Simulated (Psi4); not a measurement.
**UB3LYP/cc-pVDZ run of C3H6 (SMILES C[C]C)**

Aim: the vertical ionisation energy of C3H6 at UB3LYP/cc-pVDZ, from 2 runs. 

The calculation is run with Psi4 1.11.

### 1 Starting point

C3H6 has 9 atoms, charge 0, and is taken as a triplet. As SMILES, `C[C]C`. Geometry: relaxed at GFN2-xTB.

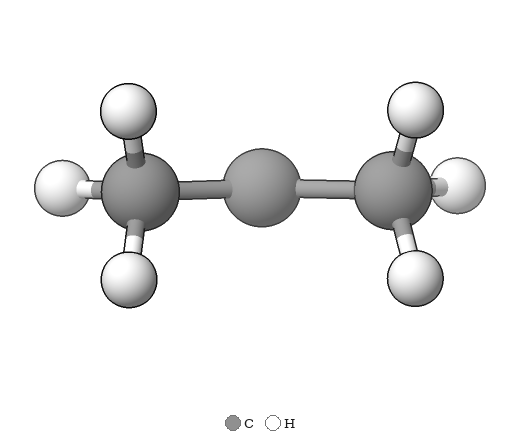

The structure, seen from a chosen angle (carbon grey, hydrogen white).

### 2 Energy and forces at UB3LYP/cc-pVDZ

File run.py:

```python
import psi4

psi4.set_memory('1600 MB')
psi4.set_num_threads(1)
psi4.set_output_file('c3h6.out', False)

mol = psi4.geometry("""
0 3
C
C 1 1.451934
C 2 1.451554 1 133.86799
H 1 1.091331 2 110.53655 3 -179.54518
H 1 1.10058 4 107.38366 2 122.29779
H 1 1.100561 4 107.40753 5 115.42666
H 3 1.10049 2 111.85156 1 60.192
H 3 1.091539 7 107.44158 2 -121.38327
H 3 1.100443 8 107.43567 7 115.47872
symmetry c1
no_reorient
no_com
""")

options = {'basis': 'cc-pVDZ', 'reference': 'uks', 'puream': True, 'e_convergence': 1e-09, 'd_convergence': 1e-08, 'scf_type': 'pk', 'dft_radial_points': 99, 'dft_spherical_points': 590, 'maxiter': 200}
psi4.set_options(options)

e = psi4.gradient("b3lyp")
print('gradient / Eh bohr^-1')
print(e.np.round(6))
```

The run is started by

```console
python run.py
```

c3h6.out:

```text
Psi4 1.11 release

gradient() will perform analytic gradient computation.

   => Loading Basis Set <=

    Name: CC-PVDZ
    Role: ORBITAL
    Keyword: BASIS

         ---------------------------------------------------------
                                   SCF
                              UKS Reference
                        1 Threads,   1525 MiB Core
         ---------------------------------------------------------

  ==> Geometry <==

    Molecular point group: c1
    Full point group: C1

    Geometry (in Angstrom), charge = 0, multiplicity = 3:

       Center              X                  Y                   Z               Mass
    ------------   -----------------  -----------------  -----------------  -----------------
         C           -0.000010115435     0.394159851173    -1.283921369499    12.000000000000
         C           -0.000010115435     0.394159851173     0.168012630501    12.000000000000
         C           -0.000010115435    -0.652321150944     1.173938337064    12.000000000000
[... 5 lines of this table left out ...]
         H           -0.889347624110    -1.295744737216     1.096094387122     1.007825032230

  Running in c1 symmetry.

[... 129 lines left out ...]
                        Total Energy        Delta E     RMS |[F,P]|
[... 3 lines left out ...]
   @UKS iter   2:  -117.42282452968273    6.94584e-02   1.11463e-02 ADIIS/DIIS
[... 2 lines left out ...]
   @UKS iter   5:  -117.80399090353515   -2.03187e-04   5.43000e-05 DIIS
[... 2 lines left out ...]
   @UKS iter   8:  -117.80400355616783   -1.01324e-07   8.82998e-07 DIIS
[... 2 lines left out ...]
   @UKS iter  11:  -117.80400356199587   -8.14282e-12   5.09463e-09 DIIS
[... 10 lines left out ...]
   @S^2 Expected:                2.000000000E+00
[... 2 lines left out ...]
   @S   Observed:                1.000000000E+00
[... 47 lines left out ...]
    Nuclear Repulsion Energy =             68.8152804286073092
[... 2 lines left out ...]
    DFT Exchange-Correlation Energy =     -14.9590053733694575
[... 2 lines left out ...]
    Total Energy =                       -117.8040035619958701
[... 25 lines left out ...]
 Dipole Z            :          0.5459418           -0.6477431           -0.1018013
[... 46 lines left out ...]
  ==> DFT Potential <==

   => LibXC <=

    Version 7.1.2

   => Composite Functional: B3LYP <=

    B3LYP Hyb-GGA Exchange-Correlation Functional

    Deriv               =              1
    GGA                 =           TRUE
    Meta                =          FALSE

    Exchange Hybrid     =           TRUE
    MP2 Hybrid          =          FALSE

   => Exchange Functionals <=

    0.0800   Slater exchange
    0.7200         Becke 88

   => Exact (HF) Exchange <=

    0.2000               HF

   => Correlation Functionals <=

    0.1900   Vosko, Wilk & Nusair (VWN5_RPA)
    0.8100   Lee, Yang & Parr

   => LibXC Density Thresholds  <==

    XC_HYB_GGA_XC_B3LYP:  1.00E-15

   => Molecular Quadrature <=

    Radial Scheme          =       TREUTLER
    Pruning Scheme         =           NONE
    Nuclear Scheme         =       TREUTLER

    Blocking Scheme        =         OCTREE
    BS radius alpha        =              1
    Pruning alpha          =              1
    Radial Points          =             99
    Spherical Points       =            590
    Total Points           =         497565
    Total Blocks           =           3600
    Max Points             =            256
    Max Functions          =             72
    Weights Tolerance      =       1.00E-15

  -Total Gradient:
     Atom            X                  Y                   Z
    ------   -----------------  -----------------  -----------------
       1        0.000042431765    -0.000764220872     0.001168168907
       2       -0.000040071586    -0.008421647649    -0.003256610572
       3       -0.000002111517     0.000236248462    -0.001575605058
[... 5 lines of this table left out ...]
       9        0.005532908584     0.005258305246    -0.000417212820

	total time  =          8 seconds =       0.13 minutes
```

The script printed:

```text
gradient / Eh bohr^-1
[[ 4.200e-05 -7.640e-04  1.168e-03]
 [-4.000e-05 -8.422e-03 -3.257e-03]
 [-2.000e-06  2.360e-04 -1.576e-03]
 [-6.400e-05 -7.141e-03  5.026e-03]
 [ 5.476e-03  3.331e-03  4.007e-03]
 [-5.437e-03  3.395e-03  4.001e-03]
 [-5.486e-03  5.256e-03 -3.890e-04]
 [-2.200e-05 -1.149e-03 -8.564e-03]
 [ 5.533e-03  5.258e-03 -4.170e-04]]
```

Wall time 43 s (1 thread of Intel Xeon Platinum 8259CL at 2.50GHz (Skylake/Cascade Lake), shared host); peak memory 0.79 GiB.

### 3 The doublet cation: the energy at UB3LYP/cc-pVDZ

File calc.py:

```python
import psi4

psi4.set_memory('1600 MB')
psi4.set_num_threads(1)
psi4.core.set_output_file('psi4.out', False)

molecule = psi4.geometry("""
1 2
C
C 1 1.451934
C 2 1.451554 1 133.86799
H 1 1.091331 2 110.53655 3 -179.54518
H 1 1.10058 4 107.38366 2 122.29779
H 1 1.100561 4 107.40753 5 115.42666
H 3 1.10049 2 111.85156 1 60.192
H 3 1.091539 7 107.44158 2 -121.38327
H 3 1.100443 8 107.43567 7 115.47872
units angstrom
symmetry c1
no_reorient
no_com
""")

options = {'basis': 'cc-pVDZ', 'reference': 'uks', 'puream': True, 'e_convergence': 1e-09, 'd_convergence': 1e-08, 'scf_type': 'pk', 'dft_radial_points': 99, 'dft_spherical_points': 590, 'maxiter': 200}
psi4.set_options(options)

E, wfn = psi4.energy("b3lyp", return_wfn=True)
psi4.oeprop(wfn, "DIPOLE", "MULLIKEN_CHARGES", "LOWDIN_CHARGES")
print(f'total energy {E:.8f} hartree = {E * 27.211386:.5f} eV')
```

The run is started by

```console
python calc.py
```

psi4.out:

```text
=> Loading Basis Set <=

    Name: CC-PVDZ
    Role: ORBITAL
    Keyword: BASIS

         ---------------------------------------------------------
                                   SCF
                              UKS Reference
                        1 Threads,   1525 MiB Core
         ---------------------------------------------------------

  ==> Geometry <==

    Molecular point group: c1
    Full point group: C1

    Geometry (in Angstrom), charge = 1, multiplicity = 2:

       Center              X                  Y                   Z               Mass
    ------------   -----------------  -----------------  -----------------  -----------------
         C           -0.000010115435     0.394159851173    -1.283921369499    12.000000000000
         C           -0.000010115435     0.394159851173     0.168012630501    12.000000000000
         C           -0.000010115435    -0.652321150944     1.173938337064    12.000000000000
[... 5 lines of this table left out ...]
         H           -0.889347624110    -1.295744737216     1.096094387122     1.007825032230

  Running in c1 symmetry.

  Rotational constants: A =      1.85902  B =      0.26326  C =      0.25256 [cm^-1]
  Rotational constants: A =  55732.00499  B =   7892.42123  C =   7571.65770 [MHz]
  Nuclear repulsion =   68.815280428607309

[... 127 lines left out ...]
   @UKS iter SAD:  -117.23091207845317   -1.17231e+02   0.00000e+00
[... 2 lines left out ...]
   @UKS iter   3:  -117.52074265660133   -2.33777e-01   1.21906e-03 ADIIS/DIIS
[... 2 lines left out ...]
   @UKS iter   6:  -117.52549822111197   -9.57993e-06   1.09859e-05 DIIS
[... 2 lines left out ...]
   @UKS iter   9:  -117.52549892408283   -2.46357e-09   1.09311e-07 DIIS
[... 2 lines left out ...]
   @UKS iter  12:  -117.52549892419539   -3.96483e-12   6.36413e-09 DIIS
[... 10 lines left out ...]
   @S^2 Expected:                7.500000000E-01
[... 2 lines left out ...]
   @S   Observed:                5.000000000E-01
[... 46 lines left out ...]
    Nuclear Repulsion Energy =             68.8152804286073092
[... 2 lines left out ...]
    DFT Exchange-Correlation Energy =     -14.6630149721204930
[... 2 lines left out ...]
    Total Energy =                       -117.5254989241953893
[... 25 lines left out ...]
 Dipole Z            :          0.5103731           -0.6477431           -0.1373700
[... 4 lines left out ...]
	total time  =         38 seconds =       0.63 minutes

Properties will be evaluated at   0.000000,   0.000000,   0.000000 [a0]
OEProp: No title given, name of density matrix used for the following properties is 'SCF alpha density'

 Multipole Moments:

 ------------------------------------------------------------------------------------
     Multipole            Electronic (a.u.)      Nuclear  (a.u.)        Total (a.u.)
 ------------------------------------------------------------------------------------

 L = 1.  Multiply by 2.5417464519 to convert [e a0] to [Debye]
 Dipole X            :         -0.0020122            0.0003387           -0.0016734
 Dipole Y            :          1.1948738           -1.5180551           -0.3231812
 Dipole Z            :          0.5103731           -0.6477431           -0.1373700
 Magnitude           :                                                    0.3511687

 ------------------------------------------------------------------------------------
  Mulliken Charges: (a.u.)
   Center  Symbol    Alpha    Beta     Spin     Total
       1     C     2.99515  3.00236 -0.00721  0.00249
       2     C     3.39162  2.52587  0.86575  0.08251
       3     C     2.99502  3.00229 -0.00727  0.00269
[... 5 lines of this table left out ...]
       9     H     0.43051  0.41072  0.01979  0.15877

   Total alpha = 12.00000, Total beta = 11.00000, Total charge =  1.00000

  Lowdin Charges: (a.u.)
   Center  Symbol    Alpha    Beta     Spin     Total
       1     C     3.03806  2.99835  0.03972 -0.03641
       2     C     3.19902  2.39656  0.80246  0.40442
       3     C     3.03804  2.99834  0.03970 -0.03637
[... 5 lines of this table left out ...]
       9     H     0.44731  0.43192  0.01538  0.12077

  Total alpha = 12.00000, Total beta = 11.00000, Total charge =  1.00000
```

Standard output:

```text
total energy -117.52549892 hartree = -3198.03172 eV
```

Run time: 40 s. Hardware: 1 thread of Intel Xeon Platinum 8259CL at 2.50GHz (Skylake/Cascade Lake), shared host; peak memory 0.8 GiB.

### 4 Summary of results

Level: UB3LYP/cc-pVDZ.

| quantity | value |
| --- | --- |
| triplet C3H6: total energy | -117.80400 Eh |
| triplet C3H6: dipole moment | 0.66 D |
| triplet C3H6: HOMO energy (highest over α and β) | -4.84 eV |
| triplet C3H6: LUMO energy (lowest over α and β) | -1.32 eV |
| triplet C3H6: ⟨S²⟩ | 2.006 |
| triplet C3H6: largest force on an atom | 0.464 eV/Å |
| doublet cation: total energy | -117.52550 Eh |
| doublet cation: HOMO energy (highest over α and β) | -13.81 eV |
| doublet cation: LUMO energy (lowest over α and β) | -10.22 eV |
| doublet cation: ⟨S²⟩ | 0.753 |
| vertical ionisation energy (to the doublet cation) | 7.578 eV |

**Reading.** Removing an electron at fixed nuclei costs 7.58 eV (175 kcal/mol). The largest force (triplet C3H6) is 0.46 eV/Å: the shape isn't a stationary point for this species at this level. −ε(HOMO) before ionisation, 4.84 eV, is 2.74 eV below this ionisation energy.
